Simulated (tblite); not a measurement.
## Geometry relaxation, with input and output: C4H5F2 (part 1 of 3)

C4H5F2, multiplicity 2, computed with GFN2-xTB geometry optimisation, gas phase (tblite 0.8.0).

It belongs to a series of runs on one base structure; here: H removed from sp2 C.

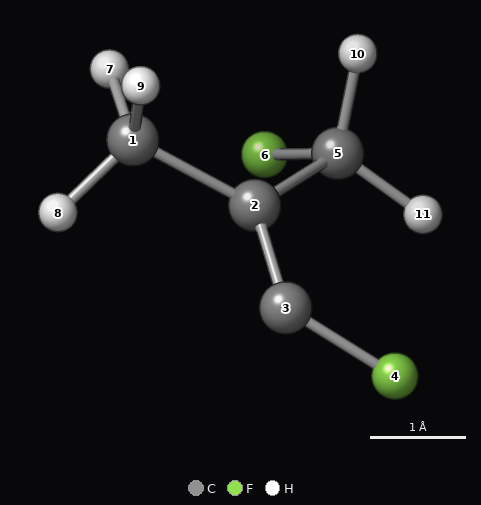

The starting structure (ball-and-stick view, seen at a tilt; atoms are numbered from 1 in the order of the input). Bond lengths as drawn: C–C 1.32 to 1.51 Å, C–F 1.38 to 1.40 Å and C–H 1.10 to 1.12 Å.

### Input file
```
{"job": {"kind": "relax", "xc": "GFN2-xTB", "basis": "xTB"}, "charge": 0, "multiplicity": 2}
C      1.438000    -0.136700    -0.109300
C      0.007900     0.336300    -0.135700
C     -0.214900     1.533300    -0.641900
F     -1.484100     2.072200    -0.721600
C     -1.100600    -0.516600     0.423000
F     -1.113500    -1.704500    -0.325700
H      1.442100    -1.221500     0.136300
H      1.873800     0.040000    -1.104200
H      2.048800     0.362500     0.679200
H     -0.825900    -0.783000     1.452200
H     -2.066100     0.020600     0.321800
```

The first line tells a small driver script what to run in tblite; the rest is the geometry in Å.

Run on 1 CPU thread, shared host.

Launched with:
```bash
OMP_NUM_THREADS=1 python <driver script> task.json out
```

### Log
```
step      E/eV     max force
  0    -556.28338    2.301
  1    -556.43402    0.739
  2    -556.47167    0.819
  3    -556.48995    0.493
  4    -556.50075    0.268
  5    -556.50613    0.194
  6    -556.51024    0.176
  7    -556.51278    0.142
  8    -556.51477    0.131
  9    -556.51634    0.097
 10    -556.51761    0.089
 11    -556.51860    0.077
 12    -556.51949    0.087
 13    -556.52048    0.101
 14    -556.52172    0.122
 15    -556.52300    0.113
 16    -556.52388    0.077
 17    -556.52437    0.063
 18    -556.52472    0.061
 19    -556.52503    0.059
 20    -556.52527    0.042
 21    -556.52542    0.040
 22    -556.52555    0.037
 23    -556.52574    0.053
 24    -556.52605    0.065
 25    -556.52648    0.073
 26    -556.52708    0.080
 27    -556.52798    0.100
 28    -556.52950    0.131
 29    -556.53188    0.160
 30    -556.53468    0.167
 31    -556.53726    0.157
 32    -556.53695    0.347
 33    -556.54124    0.148
 34    -556.54317    0.132
 35    -556.54700    0.276
 36    -556.54892    0.132
 37    -556.55003    0.119
 38    -556.55074    0.325
 39    -556.55404    0.102
 40    -556.55564    0.084
 41    -556.55935    0.139
 42    -556.56029    0.082
 43    -556.56115    0.076
 44    -556.56222    0.072
 45    -556.56304    0.060
 46    -556.56358    0.060
 47    -556.56388    0.046
 48    -556.56403    0.036
 49    -556.56417    0.030
 50    -556.56428    0.029
 51    -556.56436    0.026
 52    -556.56441    0.024
 53    -556.56445    0.018
 54    -556.56452    0.023
 55    -556.56458    0.028
 56    -556.56463    0.023
 57    -556.56468    0.016
 58    -556.56471    0.014
 59    -556.56474    0.013
 60    -556.56476    0.012
 61    -556.56478    0.010
```

### Trajectory as extended XYZ (Å, eV, eV/Å), 62 frames, from step=0 to step=61
```
11
Properties=species:S:1:pos:R:3:forces:R:3 step=0 energy=-556.28338
C     1.4380   -0.1367   -0.1093    0.1450  -0.8360   0.4510
C     0.0079    0.3363   -0.1357    1.0550   1.4250  -0.3650
C    -0.2149    1.5333   -0.6419   -2.2670  -0.2480   0.3090
F    -1.4841    2.0722   -0.7216    1.5420  -0.2040  -0.0740
C    -1.1006   -0.5166    0.4230    0.2090  -0.4370  -0.5670
F    -1.1135   -1.7045   -0.3257   -0.3450   0.7520   0.6570
H     1.4421   -1.2215    0.1363    0.1300   0.6470  -0.3710
H     1.8738    0.0400   -1.1042    0.0430  -0.1840   0.5970
H     2.0488    0.3625    0.6792   -0.5280  -0.1770  -0.6680
H    -0.8259   -0.7830    1.4522   -0.3470  -0.0780  -0.0950
H    -2.0661    0.0206    0.3218    0.3630  -0.6610   0.1270
11
Properties=species:S:1:pos:R:3:forces:R:3 step=1 energy=-556.43402
C     1.4401   -0.1486   -0.1029    0.0210  -0.0220  -0.0120
C     0.0229    0.3567   -0.1409    0.5420   0.0940   0.1900
C    -0.2473    1.5298   -0.6375   -0.7320   0.1020  -0.0190
F    -1.4621    2.0692   -0.7226    0.1730   0.3010  -0.1300
C    -1.0976   -0.5229    0.4149    0.4600   0.0200  -0.2100
F    -1.1184   -1.6938   -0.3163   -0.2840   0.3310   0.3250
H     1.4440   -1.2123    0.1310    0.0550   0.0540  -0.1970
H     1.8744    0.0373   -1.0957    0.1030  -0.2180   0.5120
H     2.0412    0.3600    0.6697   -0.3010  -0.0920  -0.3860
H    -0.8308   -0.7841    1.4508   -0.2960  -0.0310  -0.1570
H    -2.0609    0.0112    0.3236    0.2590  -0.5390   0.0850
11
Properties=species:S:1:pos:R:3:forces:R:3 step=2 energy=-556.47167
C     1.4409   -0.1509   -0.1021   -0.0180   0.0290  -0.0490
C     0.0363    0.3618   -0.1379   -0.0810   0.3120   0.0440
C    -0.2673    1.5313   -0.6372    0.3590  -0.4160   0.0940
F    -1.4551    2.0749   -0.7254   -0.5960   0.5450  -0.1390
C    -1.0878   -0.5234    0.4094    0.3720   0.2300   0.0580
F    -1.1250   -1.6853   -0.3082   -0.1980  -0.0410   0.0450
H     1.4454   -1.2097    0.1261    0.0220  -0.1280  -0.1200
H     1.8766    0.0325   -1.0839    0.2140  -0.1570   0.2000
H     2.0339    0.3577    0.6604   -0.0730   0.0290  -0.1120
H    -0.8376   -0.7849    1.4474   -0.2010  -0.0280  -0.0720
H    -2.0548   -0.0012    0.3257    0.2000  -0.3750   0.0510
11
Properties=species:S:1:pos:R:3:forces:R:3 step=3 energy=-556.48995
C     1.4410   -0.1524   -0.1021   -0.0910   0.0360  -0.0380
C     0.0417    0.3708   -0.1364   -0.0820  -0.3860   0.2510
C    -0.2721    1.5246   -0.6352    0.0110   0.4340  -0.2340
F    -1.4604    2.0861   -0.7290   -0.2640   0.3220  -0.0810
C    -1.0773   -0.5203    0.4074    0.1620   0.1600   0.1390
F    -1.1313   -1.6817   -0.3034   -0.0840  -0.1470  -0.0680
H     1.4465   -1.2101    0.1217   -0.0200  -0.1800  -0.0700
H     1.8811    0.0277   -1.0751    0.2710  -0.1040  -0.0300
H     2.0291    0.3571    0.6539    0.0630   0.0970   0.0690
H    -0.8442   -0.7858    1.4447   -0.0850  -0.0260   0.0340
H    -2.0486   -0.0134    0.3275    0.1190  -0.2050   0.0280
11
Properties=species:S:1:pos:R:3:forces:R:3 step=4 energy=-556.50075
C     1.4397   -0.1533   -0.1023   -0.0070  -0.0030  -0.0170
C     0.0435    0.3702   -0.1319   -0.2390   0.0880  -0.0220
C    -0.2758    1.5282   -0.6377   -0.0140   0.1390  -0.0850
F    -1.4663    2.0968   -0.7321   -0.0490   0.1690  -0.0380
C    -1.0695   -0.5165    0.4084   -0.0010  -0.0410   0.0990
F    -1.1361   -1.6819   -0.3017   -0.0040  -0.1120  -0.0590
H     1.4468   -1.2127    0.1181   -0.0320  -0.1430  -0.0440
H     1.8879    0.0235   -1.0709    0.2420  -0.0720  -0.0900
H     2.0275    0.3583    0.6514    0.0870   0.0830   0.1120
H    -0.8491   -0.7868    1.4439   -0.0090  -0.0430   0.1260
H    -2.0432   -0.0232    0.3289    0.0260  -0.0640   0.0170
11
Properties=species:S:1:pos:R:3:forces:R:3 step=5 energy=-556.50613
C     1.4392   -0.1538   -0.1027    0.0070   0.0130  -0.0090
C     0.0402    0.3727   -0.1306   -0.0940   0.1340  -0.1050
C    -0.2782    1.5315   -0.6401   -0.0890   0.0770  -0.0410
F    -1.4696    2.1050   -0.7343    0.0690   0.0980  -0.0210
C    -1.0657   -0.5157    0.4104   -0.0950  -0.1510   0.0490
F    -1.1385   -1.6837   -0.3017    0.0480  -0.0450  -0.0160
H     1.4464   -1.2164    0.1155   -0.0450  -0.0440  -0.0370
H     1.8955    0.0200   -1.0703    0.1710  -0.0600  -0.0450
H     2.0280    0.3603    0.6521    0.0380   0.0260   0.0680
H    -0.8516   -0.7880    1.4458    0.0310  -0.0500   0.1370
H    -2.0402   -0.0292    0.3300   -0.0400   0.0000   0.0200
11
Properties=species:S:1:pos:R:3:forces:R:3 step=6 energy=-556.51024
C     1.4387   -0.1537   -0.1033    0.0220   0.0240  -0.0170
C     0.0366    0.3768   -0.1313    0.0160   0.0880  -0.1280
C    -0.2820    1.5359   -0.6429   -0.0830  -0.0070   0.0030
F    -1.4714    2.1143   -0.7367    0.0970   0.0700  -0.0150
C    -1.0641   -0.5180    0.4130   -0.1020  -0.1420   0.0160
F    -1.1397   -1.6858   -0.3018    0.0830  -0.0100   0.0170
H     1.4451   -1.2201    0.1124   -0.0610   0.0730  -0.0310
H     1.9052    0.0158   -1.0700    0.0870  -0.0450   0.0230
H     2.0289    0.3622    0.6535   -0.0230  -0.0350   0.0120
H    -0.8533   -0.7901    1.4500    0.0540  -0.0470   0.0930
H    -2.0384   -0.0346    0.3313   -0.0900   0.0330   0.0270
11
Properties=species:S:1:pos:R:3:forces:R:3 step=7 energy=-556.51278
C     1.4387   -0.1530   -0.1042    0.0110   0.0320  -0.0250
C     0.0343    0.3802   -0.1337    0.0470  -0.0030  -0.0940
C    -0.2855    1.5390   -0.6450   -0.0390  -0.0510   0.0210
F    -1.4716    2.1222   -0.7387    0.0750   0.0640  -0.0130
C    -1.0646   -0.5216    0.4151   -0.0590  -0.0590   0.0010
F    -1.1389   -1.6877   -0.3016    0.0910  -0.0040   0.0330
H     1.4431   -1.2213    0.1098   -0.0680   0.1230  -0.0210
H     1.9133    0.0121   -1.0693    0.0340  -0.0260   0.0530
H     2.0290    0.3628    0.6547   -0.0570  -0.0630  -0.0160
H    -0.8535   -0.7924    1.4542    0.0550  -0.0360   0.0270
H    -2.0389   -0.0377    0.3328   -0.0910   0.0240   0.0350
11
Properties=species:S:1:pos:R:3:forces:R:3 step=8 energy=-556.51477
C     1.4388   -0.1518   -0.1055   -0.0170   0.0330  -0.0290
C     0.0330    0.3821   -0.1371    0.0260  -0.0760  -0.0400
C    -0.2886    1.5407   -0.6464    0.0090  -0.0620   0.0190
F    -1.4706    2.1298   -0.7405    0.0450   0.0590  -0.0110
C    -1.0659   -0.5250    0.4171   -0.0030   0.0300  -0.0050
F    -1.1365   -1.6895   -0.3010    0.0810  -0.0070   0.0410
H     1.4401   -1.2200    0.1073   -0.0680   0.1120  -0.0070
H     1.9205    0.0087   -1.0680    0.0050  -0.0020   0.0480
H     2.0281    0.3622    0.6555   -0.0670  -0.0620  -0.0170
H    -0.8526   -0.7948    1.4580    0.0460  -0.0180  -0.0400
H    -2.0409   -0.0397    0.3346   -0.0580  -0.0070   0.0410
11
Properties=species:S:1:pos:R:3:forces:R:3 step=9 energy=-556.51634
C     1.4385   -0.1502   -0.1070   -0.0410   0.0220  -0.0260
C     0.0320    0.3823   -0.1407   -0.0170  -0.0950   0.0060
C    -0.2908    1.5410   -0.6472    0.0410  -0.0420   0.0040
F    -1.4687    2.1368   -0.7421    0.0290   0.0460  -0.0070
C    -1.0671   -0.5272    0.4186    0.0380   0.0770  -0.0080
F    -1.1330   -1.6912   -0.2998    0.0580  -0.0100   0.0430
H     1.4363   -1.2170    0.1054   -0.0610   0.0560   0.0070
H     1.9264    0.0061   -1.0663   -0.0080   0.0240   0.0200
H     2.0263    0.3606    0.6561   -0.0610  -0.0390   0.0010
H    -0.8508   -0.7971    1.4603    0.0350   0.0010  -0.0800
H    -2.0437   -0.0414    0.3369   -0.0130  -0.0400   0.0410
11
Properties=species:S:1:pos:R:3:forces:R:3 step=10 energy=-556.51761
C     1.4375   -0.1486   -0.1087   -0.0490   0.0020  -0.0150
C     0.0308    0.3810   -0.1438   -0.0500  -0.0600   0.0290
C    -0.2921    1.5403   -0.6477    0.0500  -0.0050  -0.0170
F    -1.4661    2.1432   -0.7435    0.0260   0.0270  -0.0030
C    -1.0676   -0.5279    0.4195    0.0520   0.0700  -0.0120
F    -1.1288   -1.6927   -0.2980    0.0320  -0.0120   0.0370
H     1.4320   -1.2135    0.1039   -0.0490  -0.0150   0.0160
H     1.9310    0.0046   -1.0647   -0.0160   0.0440  -0.0110
H     2.0236    0.3585    0.6567   -0.0500  -0.0090   0.0230
H    -0.8486   -0.7989    1.4606    0.0300   0.0180  -0.0820
H    -2.0462   -0.0434    0.3395    0.0240  -0.0610   0.0360
11
Properties=species:S:1:pos:R:3:forces:R:3 step=11 energy=-556.51860
C     1.4358   -0.1473   -0.1103   -0.0390  -0.0210   0.0000
C     0.0292    0.3794   -0.1459   -0.0500   0.0010   0.0250
C    -0.2923    1.5394   -0.6483    0.0430   0.0280  -0.0330
F    -1.4632    2.1485   -0.7446    0.0290   0.0110   0.0000
C    -1.0673   -0.5274    0.4199    0.0400   0.0270  -0.0140
F    -1.1248   -1.6940   -0.2957    0.0110  -0.0160   0.0240
H     1.4277   -1.2109    0.1031   -0.0360  -0.0650   0.0150
H     1.9340    0.0043   -1.0635   -0.0260   0.0540  -0.0260
H     2.0204    0.3567    0.6575   -0.0430   0.0130   0.0350
H    -0.8461   -0.7999    1.4594    0.0330   0.0290  -0.0510
H    -2.0479   -0.0460    0.3423    0.0380  -0.0620   0.0260
11
Properties=species:S:1:pos:R:3:forces:R:3 step=12 energy=-556.51949
C     1.4337   -0.1468   -0.1116   -0.0180  -0.0390   0.0140
C     0.0270    0.3782   -0.1474   -0.0210   0.0600   0.0040
C    -0.2917    1.5390   -0.6494    0.0300   0.0490  -0.0410
F    -1.4600    2.1532   -0.7455    0.0290   0.0040  -0.0010
C    -1.0663   -0.5267    0.4198    0.0150  -0.0260  -0.0130
F    -1.1211   -1.6953   -0.2932   -0.0020  -0.0210   0.0060
H     1.4232   -1.2097    0.1027   -0.0220  -0.0840   0.0070
H     1.9359    0.0051   -1.0629   -0.0420   0.0520  -0.0210
H     2.0166    0.3552    0.6588   -0.0420   0.0210   0.0350
H    -0.8433   -0.8002    1.4574    0.0410   0.0340  -0.0030
H    -2.0487   -0.0495    0.3452    0.0310  -0.0500   0.0130
11
Properties=species:S:1:pos:R:3:forces:R:3 step=13 energy=-556.52048
C     1.4310   -0.1469   -0.1127    0.0040  -0.0470   0.0270
C     0.0246    0.3780   -0.1489    0.0220   0.0960  -0.0220
C    -0.2903    1.5396   -0.6514    0.0140   0.0550  -0.0390
F    -1.4562    2.1585   -0.7466    0.0230   0.0040  -0.0040
C    -1.0648   -0.5263    0.4195   -0.0080  -0.0690  -0.0090
F    -1.1172   -1.6971   -0.2903   -0.0100  -0.0260  -0.0130
H     1.4179   -1.2100    0.1023   -0.0070  -0.0740  -0.0100
H     1.9371    0.0071   -1.0624   -0.0590   0.0400   0.0000
H     2.0115    0.3539    0.6608   -0.0420   0.0150   0.0260
H    -0.8394   -0.7999    1.4551    0.0530   0.0350   0.0470
H    -2.0489   -0.0543    0.3486    0.0090  -0.0290  -0.0030
11
Properties=species:S:1:pos:R:3:forces:R:3 step=14 energy=-556.52172
C     1.4276   -0.1479   -0.1137    0.0210  -0.0410   0.0360
C     0.0219    0.3793   -0.1512    0.0600   0.0970  -0.0440
C    -0.2882    1.5415   -0.6548   -0.0030   0.0430  -0.0260
F    -1.4510    2.1659   -0.7482    0.0120   0.0090  -0.0100
C    -1.0627   -0.5269    0.4190   -0.0220  -0.0870  -0.0010
F    -1.1123   -1.7002   -0.2869   -0.0120  -0.0260  -0.0310
H     1.4109   -1.2119    0.1015    0.0120  -0.0410  -0.0320
H     1.9376    0.0102   -1.0617   -0.0730   0.0180   0.0300
H     2.0040    0.3526    0.6639   -0.0380  -0.0020   0.0120
H    -0.8332   -0.7988    1.4531    0.0620   0.0330   0.0860
H    -2.0491   -0.0613    0.3530   -0.0180  -0.0050  -0.0200
11
Properties=species:S:1:pos:R:3:forces:R:3 step=15 energy=-556.52300
C     1.4240   -0.1496   -0.1143    0.0200  -0.0190   0.0360
C     0.0196    0.3819   -0.1544    0.0630   0.0530  -0.0460
C    -0.2857    1.5446   -0.6593   -0.0160   0.0170  -0.0050
F    -1.4451    2.1748   -0.7502   -0.0020   0.0170  -0.0170
C    -1.0606   -0.5288    0.4186   -0.0200  -0.0640   0.0110
F    -1.1070   -1.7043   -0.2838   -0.0080  -0.0140  -0.0370
H     1.4031   -1.2148    0.0999    0.0280   0.0000  -0.0530
H     1.9369    0.0141   -1.0603   -0.0720  -0.0070   0.0520
H     1.9950    0.3510    0.6677   -0.0230  -0.0230   0.0040
H    -0.8251   -0.7969    1.4523    0.0620   0.0300   0.0890
H    -2.0496   -0.0694    0.3576   -0.0320   0.0100  -0.0340
11
Properties=species:S:1:pos:R:3:forces:R:3 step=16 energy=-556.52388
C     1.4215   -0.1511   -0.1141    0.0020   0.0050   0.0260
C     0.0187    0.3845   -0.1573    0.0270  -0.0060  -0.0260
C    -0.2841    1.5474   -0.6628   -0.0200  -0.0080   0.0130
F    -1.4411    2.1817   -0.7521   -0.0100   0.0190  -0.0220
C    -1.0593   -0.5311    0.4186   -0.0060  -0.0180   0.0190
F    -1.1033   -1.7076   -0.2821   -0.0010   0.0040  -0.0250
H     1.3980   -1.2171    0.0978    0.0350   0.0220  -0.0590
H     1.9352    0.0168   -1.0584   -0.0510  -0.0190   0.0470
H     1.9880    0.3495    0.6708   -0.0030  -0.0350   0.0100
H    -0.8180   -0.7949    1.4533    0.0490   0.0280   0.0530
H    -2.0503   -0.0753    0.3604   -0.0230   0.0080  -0.0360
11
Properties=species:S:1:pos:R:3:forces:R:3 step=17 energy=-556.52437
C     1.4204   -0.1518   -0.1134   -0.0140   0.0160   0.0150
C     0.0186    0.3857   -0.1592   -0.0140  -0.0370  -0.0010
C    -0.2836    1.5488   -0.6643   -0.0180  -0.0200   0.0190
F    -1.4394    2.1853   -0.7534   -0.0100   0.0150  -0.0230
C    -1.0587   -0.5326    0.4191    0.0050   0.0170   0.0180
F    -1.1016   -1.7092   -0.2819    0.0040   0.0170  -0.0070
H     1.3963   -1.2181    0.0956    0.0320   0.0180  -0.0510
H     1.9334    0.0177   -1.0568   -0.0230  -0.0160   0.0250
H     1.9848    0.3482    0.6726    0.0110  -0.0330   0.0210
H    -0.8137   -0.7933    1.4548    0.0320   0.0260   0.0120
H    -2.0510   -0.0781    0.3609   -0.0040  -0.0010  -0.0290
11
Properties=species:S:1:pos:R:3:forces:R:3 step=18 energy=-556.52472
C     1.4195   -0.1519   -0.1126   -0.0200   0.0160   0.0040
C     0.0183    0.3859   -0.1603   -0.0410  -0.0410   0.0190
C    -0.2838    1.5492   -0.6647   -0.0150  -0.0200   0.0180
F    -1.4386    2.1875   -0.7546   -0.0060   0.0060  -0.0210
C    -1.0584   -0.5334    0.4197    0.0080   0.0320   0.0120
F    -1.1007   -1.7097   -0.2821    0.0060   0.0220   0.0110
H     1.3962   -1.2183    0.0932    0.0240   0.0020  -0.0380
H     1.9318    0.0179   -1.0553    0.0010  -0.0040   0.0000
H     1.9832    0.3467    0.6741    0.0170  -0.0280   0.0300
H    -0.8105   -0.7918    1.4562    0.0150   0.0220  -0.0180
H    -2.0515   -0.0795    0.3605    0.0110  -0.0080  -0.0170
11
Properties=species:S:1:pos:R:3:forces:R:3 step=19 energy=-556.52503
C     1.4184   -0.1518   -0.1118   -0.0150   0.0090  -0.0050
C     0.0174    0.3854   -0.1611   -0.0450  -0.0240   0.0300
C    -0.2844    1.5491   -0.6648   -0.0120  -0.0130   0.0110
F    -1.4379    2.1896   -0.7562   -0.0020  -0.0030  -0.0180
C    -1.0581   -0.5335    0.4205    0.0030   0.0290   0.0040
F    -1.0996   -1.7097   -0.2819    0.0080   0.0170   0.0230
H     1.3965   -1.2185    0.0902    0.0140  -0.0140  -0.0230
H     1.9303    0.0180   -1.0539    0.0190   0.0130  -0.0180
H     1.9821    0.3448    0.6760    0.0160  -0.0220   0.0310
H    -0.8073   -0.7900    1.4572   -0.0020   0.0160  -0.0320
H    -2.0518   -0.0809    0.3598    0.0160  -0.0080  -0.0040
```

The GFN2-xTB geometry optimisation behind this (11 atoms in its input) took 0.19 s of wall time on one thread of Arm Neoverse V2, with a peak memory of 0.18 GiB. The machine was shared, so the time is rough.
